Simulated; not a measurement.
**Geometry relaxation, with input and output: LaAgSb2 (part 1 of 2)**

The run: geometry relaxation of LaAgSb2 (P4/nmm, 8 atoms in the cell). Method and program: DFT LDA, scalar-relativistic, plane waves, PAW, no spin polarisation.

The structure was built on a prototype by a generator; it need not be a known phase. Figures and captions count atoms from 1; the log counts them from 0 in places.

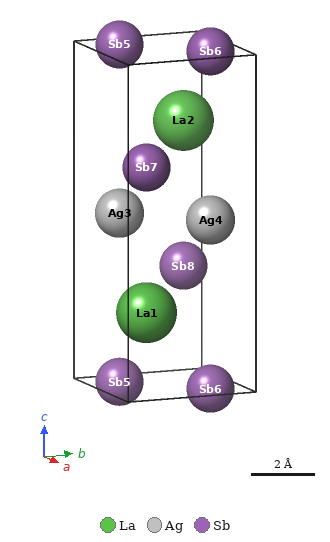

**Figure 1.** The structure as given in the input (spheres-only view of the cell of the calculation, seen slightly off an axis; atoms are numbered from 1 in the order of the input).

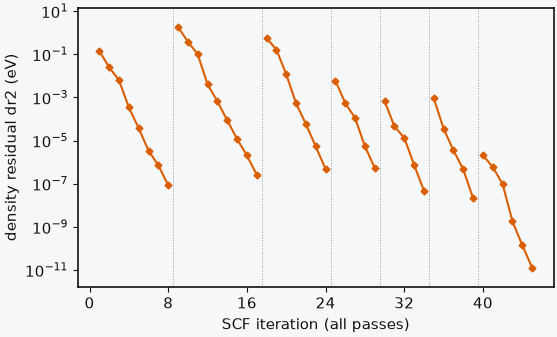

**Figure 2.** Convergence of the self-consistent field: density residual dr2 against the SCF iteration. The dotted lines part the SCF passes of the relaxation: geometry steps, rejected trials and re-solves on a re-selected basis. The 7 passes take 5 to 9 iterations each, 45 in all.

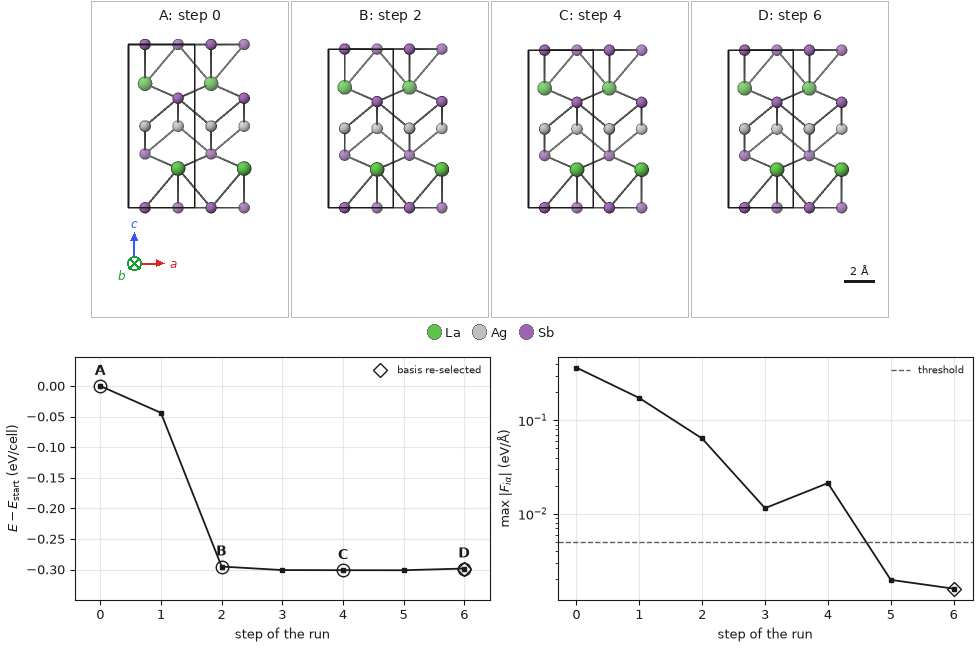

**Figure 3.** Frames of the relaxation (ball-and-stick view of the cell of the calculation, repeated 2 × 1 × 1, along the b axis) above the curves, on which the letters mark them (the first geometry is step 0 here and step 1 in the log).

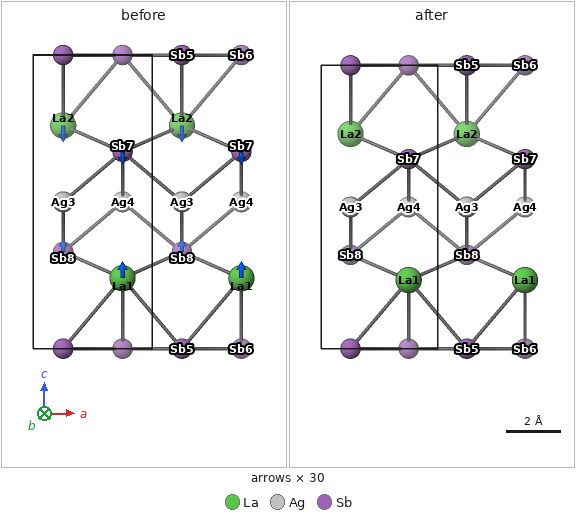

**Figure 4.** Before (left) and after (right) the relaxation, at one scale (ball-and-stick view of the cell of the calculation, repeated 2 × 1 × 1, along the b axis). The blue arrows give the displacements (without the part carried along by the change of the cell), magnified 30 times. Over 5 geometry steps the energy falls by 0.301 eV per cell of the calculation. The largest force component goes from 0.37 to 0.0016 eV/Å. The pressure goes from −5.31 to 0.00 GPa. The largest moves relative to the cell, 0.021 Å, are those of La1 and La2. Largest moves by element: La 0.021 Å, Sb 0.016 Å. Ag stays in place. The volume changes by −7.6 %, with a = b 4.434 → 4.340 Å (−2.1 %), c 10.957 → 10.571 Å (−3.5 %). Distances before and after: Ag3–Sb7 2.899 → 2.811 Å, La1–Sb5 3.440 → 3.356 Å, La1–Sb8 3.284 → 3.209 Å, Sb5–Sb6 3.135 → 3.069 Å. The space group stays P4/nmm (No. 129). A last SCF at the same geometry on a re-selected plane-wave basis shifts the energy by +2.8 meV per cell of the calculation. (Atoms are counted from 1 in the order of the input.)

The input that produced these results follows, with the program's output.

## Input
```yaml
crystal:
  lattice:
    - [3.1349511392, -3.1350915621, 0.0]
    - [3.1349511392, 3.1350915621, 0.0]
    - [0.0, 0.0, 10.9569589981]
  atoms:
    - { symbol: La, position: [0.75, 0.25, 0.2400824163] }
    - { symbol: La, position: [0.25, 0.75, 0.7599175837] }
    - { symbol: Ag, position: [0.25, 0.25, 0.5] }
    - { symbol: Ag, position: [0.75, 0.75, 0.5] }
    - { symbol: Sb, position: [0.25, 0.25, 0.0] }
    - { symbol: Sb, position: [0.75, 0.75, 0.0] }
    - { symbol: Sb, position: [0.75, 0.25, 0.6705549052] }
    - { symbol: Sb, position: [0.25, 0.75, 0.3294450948] }
basis:
  ecutwfc: 420
kpoints:
  mp_grid: { grid: [8, 8, 4] }
hamiltonian:
  xc: lda
scf:
  occupations: { method: gaussian, width: 0.1 }
output:
  forces: true
  stress: true
  eigenvalues: true
relax:
  adjacent_minimum: "off"
  f_tol: 0.005
  max_steps: 50
  cell: { stress_tol: 0.05 }
```

Run as:
```bash
dft run input.yaml --threads 4 --pin off --max-ram 10240MiB --backend cpu --events-out ev --progress --plain --runs-dir out
```

## The program's output
```
Warning: 8 symmetry operations that the atoms keep within the bar at which the run's group was sought (crystal.symmetry.tolerance 1.0e-5, or twice it) were not taken beside the 8 unitary ones that the detection took (of a slab, those that keep its plane). If the more symmetric cell is meant, write the vectors of crystal.lattice to more decimals, or, with the positions in fractional coordinates, give it by lengths and angles (which lays the cell in the standard orientation, to which the deck's other Cartesian keys then refer), with the lengths that are meant to be equal typed equal, the angles likewise, and each angle that the symmetry fixes typed at its exact value (of a frozen-density pass: in the run whose state it reads). The detection then takes those 8 too, where the atoms keep them as a group. The lattice (crystal.lattice as typed, or as saved on a frozen-density pass laid at its state's geometry) misses each of them by more than the tolerance, the farthest off changing a squared length by the fraction 9.0e-5. The run does not impose them: its cell is that one, or, where this deck is also told that its lattice was moved onto its group, that cell laid onto the operations that were taken. If the cell is strained on purpose, what lies past the tolerance is rightly left out.
Engine: dft, aarch64-unknown-linux-gnu
Pseudopotentials: kind: paw
Pseudopotential: La, paw, valence charge 11, recommended cutoff 420 eV (normal), La.paw
Pseudopotential: Ag, paw, valence charge 19, recommended cutoff 420 eV (normal), Ag.paw
Pseudopotential: Sb, paw, valence charge 15, recommended cutoff 420 eV (normal), Sb.paw
Functional definition: SPW92
  exchange = slater_x
  correlation = pw_c
Crystal: 8 atoms, lattice volume = 215.378 Å³
Basis set: ecut = 420 eV, 4245 PW (Γ)
Bands: 72, of which v1, the nominal top of the filled ones, is band 60 counted from 1 (59 counted from 0)
Symmetry: 8 space group operations
Space group: Cmme (ITA 67), of the structure as read, at distance tolerance 6.0e-5 Å
k-points: 63 of 256
Non-local potential: La, projectors of the file, l = 0: 3, l = 1: 2, l = 2: 2, l = 3: 3
Non-local potential: Ag, projectors of the file, l = 0: 3, l = 1: 2, l = 2: 2, l = 3: 1
Non-local potential: Sb, projectors of the file, l = 0: 2, l = 1: 2, l = 2: 2, l = 3: 2
PAW form: soft (Blöchl's): semilocal exchange-correlation on the pseudo side does not see the compensation charge
PAW frozen core: La, regenerated for the run's functional, and the local potential with it (the file was generated under x = pbe(κ = 0.804, μ = 0.2195149727645171), c = pbe(β = 0.06672455060314922))
PAW frozen core: Ag, regenerated for the run's functional, and the local potential with it (the file was generated under x = pbe(κ = 0.804, μ = 0.2195149727645171), c = pbe(β = 0.06672455060314922))
PAW frozen core: Sb, regenerated for the run's functional, and the local potential with it (the file was generated under x = pbe(κ = 0.804, μ = 0.2195149727645171), c = pbe(β = 0.06672455060314922))
PAW one-centre angular grid: La, 590 points (default); XC on 64 Gauss nodes
PAW one-centre angular grid: Ag, 590 points (default); XC on 64 Gauss nodes
PAW one-centre angular grid: Sb, 590 points (default); XC on 64 Gauss nodes
Initial density: superposition of atomic densities (neutral atoms: chi_scale 0, normalization atom), corrected by the library's trained network
Initial wavefunctions: pseudopotential atomic-orbital guess
Functional: x = slater, c = lda
SCF iter   1: F=—  HF=-52417.848645 eV  |F-HF|=—  |Δ(HF+E_count)|=         —  Δρ=8.68e-3  dr2=1.43e-1  ethr=1.77e-3  ⟨swp⟩=6.6  Hψ=16170  notcnv=0
preconditioner: auto → Kerker (q_TF=auto, 2.475 Å⁻¹)  [metal: Δε(μ)=0.081 eV  Ē_g=8.296 eV  σ=0.100 eV  W_gap=0.43  n_scr=56 (ndim 8)  ℏωp=19.6 eV  f_vac=0.000  D(μ)=2.30/eV (n_scr^D=4)]
SCF iter   2: F=—  HF=-52417.820696 eV  |F-HF|=—  |Δ(HF+E_count)|=   2.79e-2  Δρ=3.66e-3  dr2=2.47e-2  ethr=1.19e-4  ⟨swp⟩=2.3  Hψ=9399  notcnv=0  defer=385
SCF iter   3: F=—  HF=-52417.815995 eV  |F-HF|=—  |Δ(HF+E_count)|=   4.70e-3  Δρ=1.43e-3  dr2=6.24e-3  ethr=2.06e-5  ⟨swp⟩=2.0  Hψ=4699  notcnv=0  defer=385
SCF iter   4: F=—  HF=-52417.814795 eV  |F-HF|=—  |Δ(HF+E_count)|=   1.20e-3  Δρ=2.73e-4  dr2=3.43e-4  ethr=5.20e-6  ⟨swp⟩=2.0  Hψ=5693  notcnv=0  defer=385
SCF iter   5: F=—  HF=-52417.814713 eV  |F-HF|=—  |Δ(HF+E_count)|=   8.13e-5  Δρ=9.00e-5  dr2=3.74e-5  ethr=2.86e-7  ⟨swp⟩=2.0  Hψ=7853  notcnv=0  defer=385
SCF iter   6: F=—  HF=-52417.814576 eV  |F-HF|=—  |Δ(HF+E_count)|=   1.37e-4  Δρ=2.72e-5  dr2=3.42e-6  ethr=3.11e-8  ⟨swp⟩=2.0  Hψ=6084  notcnv=0  defer=385
SCF iter   7: F=—  HF=-52417.814575 eV  |F-HF|=—  |Δ(HF+E_count)|=   6.38e-7  Δρ=1.11e-5  dr2=7.15e-7  ethr=2.85e-9  ⟨swp⟩=2.0  Hψ=6235  notcnv=0  defer=385
SCF iter   8: F=-52417.814575 eV  HF=-52417.814575 eV  |F-HF|=7.80e-8  |Δ(HF+E_count)|=   6.45e-8  Δρ=2.93e-6  dr2=8.45e-8  ethr=8.33e-11  ⟨swp⟩=10.8  Hψ=24739  notcnv=0
SCF 1 converged in 8 iterations: F = -52417.814575 eV  dr2 = 8.45e-8
  greatest PAW one-centre occupation: 1.002 electrons in one spin orbital (limit 2), on the Ag atom at site 3 (counted from 0), in its partial waves of l = 0
relax step   1: F+E_penalty+E_count = -52417.81457529 eV  Δ(F+E_penalty+E_count) = +0.000e0 eV  max|allowed force component| = 3.661e-1 eV/Å  Δτ_max = 0.0000 Å  P = -5.310 GPa  Ω = 215.378 Å³  (8 SCF iters, dr2 threshold 1.00e-7 eV, accepted)
Crystal: 8 atoms, lattice volume = 186.254 Å³
Basis set: ecut = 420 eV, 3615 PW (Γ)
Initial density: handed on by an earlier stage of this run
Initial wavefunctions: those handed on with the density
iter 1 solved again at ethr=1.53e-3 eV; its pass at ethr=3.10e-3 eV (dr2=1.84e0 eV) is discarded
SCF iter   1: F=—  HF=-52418.235249 eV  |F-HF|=—  |Δ(HF+E_count)|=         —  Δρ=1.78e-2  dr2=1.85e0  ethr=1.53e-3  ⟨swp⟩=1.0  Hψ=26774  notcnv=0
preconditioner: auto → Kerker (q_TF=auto, 2.536 Å⁻¹)  [metal: Δε(μ)=0.069 eV  Ē_g=8.524 eV  σ=0.100 eV  W_gap=0.35  n_scr=56 (ndim 8)  ℏωp=21.1 eV  f_vac=0.000  D(μ)=1.34/eV (n_scr^D=2)]
SCF iter   2: F=—  HF=-52417.951558 eV  |F-HF|=—  |Δ(HF+E_count)|=   2.84e-1  Δρ=7.13e-3  dr2=3.84e-1  ethr=1.53e-3  ⟨swp⟩=3.8  Hψ=7349  notcnv=0  defer=2
SCF iter   3: F=—  HF=-52417.882243 eV  |F-HF|=—  |Δ(HF+E_count)|=   6.93e-2  Δρ=3.31e-3  dr2=1.01e-1  ethr=3.20e-4  ⟨swp⟩=2.7  Hψ=6041  notcnv=0  defer=151
SCF iter   4: F=—  HF=-52417.859516 eV  |F-HF|=—  |Δ(HF+E_count)|=   2.27e-2  Δρ=8.50e-4  dr2=4.07e-3  ethr=8.43e-5  ⟨swp⟩=2.3  Hψ=5882  notcnv=0  defer=152
SCF iter   5: F=—  HF=-52417.858666 eV  |F-HF|=—  |Δ(HF+E_count)|=   8.50e-4  Δρ=3.54e-4  dr2=6.60e-4  ethr=3.39e-6  ⟨swp⟩=2.0  Hψ=7171  notcnv=0  defer=163
SCF iter   6: F=—  HF=-52417.858454 eV  |F-HF|=—  |Δ(HF+E_count)|=   2.12e-4  Δρ=9.72e-5  dr2=8.77e-5  ethr=5.50e-7  ⟨swp⟩=2.0  Hψ=6199  notcnv=0  defer=405
SCF iter   7: F=—  HF=-52417.858444 eV  |F-HF|=—  |Δ(HF+E_count)|=   9.94e-6  Δρ=3.12e-5  dr2=1.19e-5  ethr=7.31e-8  ⟨swp⟩=2.0  Hψ=6485  notcnv=0  defer=405
SCF iter   8: F=—  HF=-52417.858442 eV  |F-HF|=—  |Δ(HF+E_count)|=   1.72e-6  Δρ=1.30e-5  dr2=2.05e-6  ethr=9.94e-9  ⟨swp⟩=2.0  Hψ=6157  notcnv=0  defer=405
SCF iter   9: F=-52417.858441 eV  HF=-52417.858442 eV  |F-HF|=2.28e-7  |Δ(HF+E_count)|=   3.22e-7  Δρ=5.75e-6  dr2=2.62e-7  ethr=6.67e-10  ⟨swp⟩=13.4  Hψ=23785  notcnv=0
SCF 2 converged in 9 iterations: F = -52417.858441 eV  dr2 = 2.62e-7
relax step   2: F+E_penalty+E_count = -52417.85844131 eV  Δ(F+E_penalty+E_count) = -4.387e-2 eV  max|allowed force component| = 1.731e-1 eV/Å  Δτ_max = 0.0062 Å  P = +6.491 GPa  Ω = 186.254 Å³  energy of the carried Pulay correction = +4.876e-3 eV  (9 SCF iters, dr2 threshold 8.00e-7 eV, accepted)
Crystal: 8 atoms, lattice volume = 201.142 Å³
Basis set: ecut = 420 eV, 3931 PW (Γ)
iter 1 solved again at ethr=4.57e-4 eV; its pass at ethr=3.10e-3 eV (dr2=5.48e-1 eV) is discarded
SCF iter   1: F=—  HF=-52418.235288 eV  |F-HF|=—  |Δ(HF+E_count)|=         —  Δρ=8.78e-3  dr2=5.67e-1  ethr=4.57e-4  ⟨swp⟩=1.0  Hψ=23307  notcnv=0
preconditioner: auto → Kerker (q_TF=auto, 2.503 Å⁻¹)  [metal: Δε(μ)=0.097 eV  Ē_g=8.963 eV  σ=0.100 eV  W_gap=0.50  n_scr=56 (ndim 8)  ℏωp=20.3 eV  f_vac=0.000  D(μ)=1.59/eV (n_scr^D=4)]
SCF iter   2: F=—  HF=-52418.149053 eV  |F-HF|=—  |Δ(HF+E_count)|=   8.62e-2  Δρ=4.06e-3  dr2=1.65e-1  ethr=4.57e-4  ⟨swp⟩=3.6  Hψ=7104  notcnv=0
preconditioner: auto → Resta (q_TF=auto, 2.503 Å⁻¹)  ε∞=6.3  [insulator: Δε(μ)=0.102 eV  Ē_g=8.801 eV  σ=0.100 eV  W_gap=0.52  n_scr=56 (ndim 8)  ℏωp=20.3 eV  f_vac=0.000  D(μ)=1.60/eV (n_scr^D=4)  ε∞_Penn≈6.3]
SCF iter   3: F=—  HF=-52418.112992 eV  |F-HF|=—  |Δ(HF+E_count)|=   3.61e-2  Δρ=1.31e-3  dr2=1.19e-2  ethr=1.37e-4  ⟨swp⟩=2.4  Hψ=5934  notcnv=0  defer=47
SCF iter   4: F=—  HF=-52418.109966 eV  |F-HF|=—  |Δ(HF+E_count)|=   3.03e-3  Δρ=4.39e-4  dr2=5.32e-4  ethr=9.95e-6  ⟨swp⟩=2.1  Hψ=7770  notcnv=0  defer=47
SCF iter   5: F=—  HF=-52418.109717 eV  |F-HF|=—  |Δ(HF+E_count)|=   2.49e-4  Δρ=1.32e-4  dr2=5.78e-5  ethr=4.44e-7  ⟨swp⟩=2.0  Hψ=7003  notcnv=0  defer=237
SCF iter   6: F=—  HF=-52418.109708 eV  |F-HF|=—  |Δ(HF+E_count)|=   9.50e-6  Δρ=3.03e-5  dr2=5.36e-6  ethr=4.82e-8  ⟨swp⟩=2.0  Hψ=6163  notcnv=0  defer=294
SCF iter   7: F=-52418.109707 eV  HF=-52418.109707 eV  |F-HF|=3.12e-7  |Δ(HF+E_count)|=   6.47e-7  Δρ=1.23e-5  dr2=4.75e-7  ethr=6.67e-10  ⟨swp⟩=12.4  Hψ=25398  notcnv=0
SCF 3 converged in 7 iterations: F = -52418.109707 eV  dr2 = 4.75e-7
relax step   3: F+E_penalty+E_count = -52418.10970692 eV  Δ(F+E_penalty+E_count) = -2.513e-1 eV  max|allowed force component| = 6.390e-2 eV/Å  Δτ_max = 0.0106 Å  P = -0.779 GPa  Ω = 201.142 Å³  energy of the carried Pulay correction = +2.298e-3 eV  (7 SCF iters, dr2 threshold 8.00e-7 eV, accepted)
Crystal: 8 atoms, lattice volume = 199.415 Å³
Basis set: ecut = 420 eV, 3851 PW (Γ)
iter 1 solved again at ethr=4.06e-6 eV; its pass at ethr=3.10e-3 eV (dr2=4.87e-3 eV) is discarded
SCF iter   1: F=—  HF=-52418.116996 eV  |F-HF|=—  |Δ(HF+E_count)|=         —  Δρ=1.08e-3  dr2=5.99e-3  ethr=4.06e-6  ⟨swp⟩=2.0  Hψ=22997  notcnv=0
preconditioner: auto → Resta (q_TF=auto, 2.507 Å⁻¹)  ε∞=6.5  [insulator: Δε(μ)=0.120 eV  Ē_g=8.689 eV  σ=0.100 eV  W_gap=0.59  n_scr=56 (ndim 8)  ℏωp=20.4 eV  f_vac=0.000  D(μ)=1.70/eV (n_scr^D=4)  ε∞_Penn≈6.5]
SCF iter   2: F=—  HF=-52418.115747 eV  |F-HF|=—  |Δ(HF+E_count)|=   1.25e-3  Δρ=4.18e-4  dr2=5.45e-4  ethr=4.06e-6  ⟨swp⟩=2.0  Hψ=5801  notcnv=0
SCF iter   3: F=—  HF=-52418.115495 eV  |F-HF|=—  |Δ(HF+E_count)|=   2.52e-4  Δρ=1.72e-4  dr2=1.12e-4  ethr=4.54e-7  ⟨swp⟩=2.0  Hψ=7452  notcnv=0
SCF iter   4: F=—  HF=-52418.115460 eV  |F-HF|=—  |Δ(HF+E_count)|=   3.46e-5  Δρ=4.46e-5  dr2=5.44e-6  ethr=9.31e-8  ⟨swp⟩=2.0  Hψ=5892  notcnv=0
SCF iter   5: F=-52418.115460 eV  HF=-52418.115460 eV  |F-HF|=1.55e-7  |Δ(HF+E_count)|=   6.53e-7  Δρ=1.47e-5  dr2=5.35e-7  ethr=6.67e-10  ⟨swp⟩=9.3  Hψ=24677  notcnv=0
SCF 4 converged in 5 iterations: F = -52418.115460 eV  dr2 = 5.35e-7
relax step   4: F+E_penalty+E_count = -52418.11545951 eV  Δ(F+E_penalty+E_count) = -5.753e-3 eV  max|allowed force component| = 1.151e-2 eV/Å  Δτ_max = 0.0040 Å  P = -0.102 GPa  Ω = 199.415 Å³  energy of the carried Pulay correction = +2.588e-3 eV  (5 SCF iters, dr2 threshold 8.00e-7 eV, accepted)
Crystal: 8 atoms, lattice volume = 198.933 Å³
Basis set: ecut = 420 eV, 3843 PW (Γ)
iter 1 solved again at ethr=4.71e-7 eV; its pass at ethr=3.10e-3 eV (dr2=5.65e-4 eV) is discarded
SCF iter   1: F=—  HF=-52418.115922 eV  |F-HF|=—  |Δ(HF+E_count)|=         —  Δρ=3.38e-4  dr2=6.84e-4  ethr=4.71e-7  ⟨swp⟩=2.5  Hψ=22023  notcnv=0
preconditioner: auto → Resta (q_TF=auto, 2.508 Å⁻¹)  ε∞=6.5  [insulator: Δε(μ)=0.117 eV  Ē_g=8.720 eV  σ=0.100 eV  W_gap=0.58  n_scr=56 (ndim 8)  ℏωp=20.4 eV  f_vac=0.000  D(μ)=1.77/eV (n_scr^D=4)  ε∞_Penn≈6.5]
SCF iter   2: F=—  HF=-52418.115811 eV  |F-HF|=—  |Δ(HF+E_count)|=   1.11e-4  Δρ=1.44e-4  dr2=4.51e-5  ethr=4.71e-7  ⟨swp⟩=2.0  Hψ=5831  notcnv=0
SCF iter   3: F=—  HF=-52418.115660 eV  |F-HF|=—  |Δ(HF+E_count)|=   1.51e-4  Δρ=6.28e-5  dr2=1.34e-5  ethr=3.76e-8  ⟨swp⟩=2.0  Hψ=8190  notcnv=0
SCF iter   4: F=—  HF=-52418.115656 eV  |F-HF|=—  |Δ(HF+E_count)|=   4.00e-6  Δρ=1.81e-5  dr2=7.53e-7  ethr=1.11e-8  ⟨swp⟩=2.0  Hψ=6100  notcnv=0
SCF iter   5: F=-52418.115656 eV  HF=-52418.115656 eV  |F-HF|=1.01e-8  |Δ(HF+E_count)|=   1.19e-7  Δρ=4.67e-6  dr2=4.72e-8  ethr=6.19e-11  ⟨swp⟩=5.9  Hψ=26131  notcnv=0
SCF 5 converged in 5 iterations: F = -52418.115656 eV  dr2 = 4.72e-8
```

Run time: the LDA cell relaxation behind this (8 atoms in its input) needed 1.9 min of wall time on 4 threads of Arm Neoverse V1, with a peak memory of 1.1 GiB. The host was shared, so the time is rough. The program was a development build.
